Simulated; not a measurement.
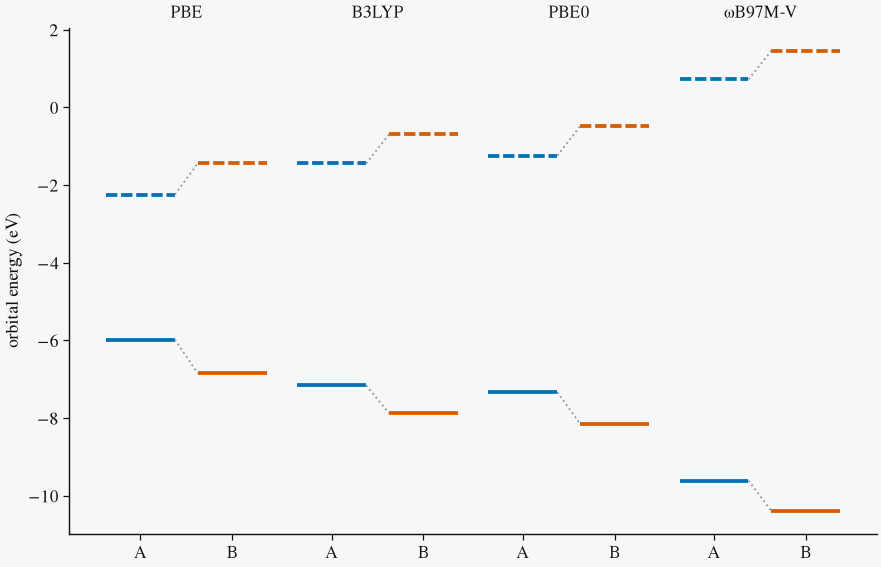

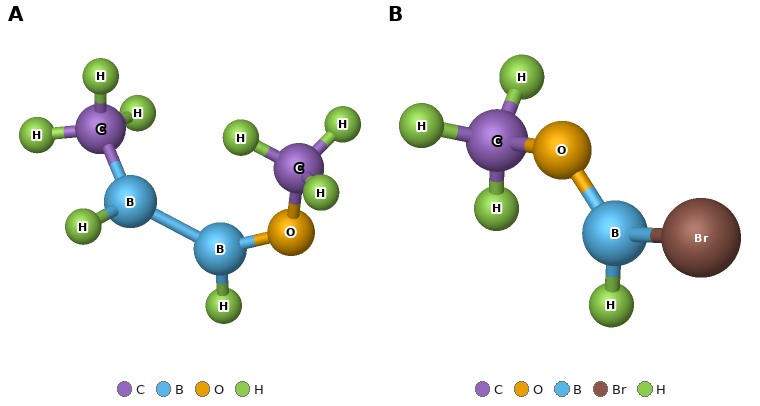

One change: A, C₂H₈B₂O (SMILES CBBOC), becomes B, CH₄BBrO (SMILES COBBr). CH₄B (bound through B) on B is replaced by Br. HOMO (solid) and LUMO (dashed) computed in def2-TZVPP at PBE0-D4/def2-TZVP geometries, both minima by their frequencies, gas phase. Empty levels above zero depend strongly on the basis.

> What does the change do to HOMO and LUMO?

PBE: the HOMO falls by 0.87 eV, the LUMO rises by 0.81 eV, and the separation goes from 3.74 to 5.41 eV. B3LYP: the HOMO falls by 0.71 eV, the LUMO rises by 0.75 eV, and the separation goes from 5.72 to 7.18 eV. PBE0: the HOMO falls by 0.82 eV, the LUMO rises by 0.76 eV, and the separation goes from 6.09 to 7.67 eV. ωB97M-V: the HOMO falls by 0.78 eV, the LUMO rises by 0.74 eV, and the separation goes from 10.33 to 11.85 eV.

> Do the functionals agree on the effect?

They agree on the direction for both levels; the HOMO shift lies between −0.87 and −0.71 eV and the LUMO shift between 0.74 and 0.81 eV, while the separations themselves differ by up to 6.6 eV between functionals.

Note: one conformer of each flexible molecule.
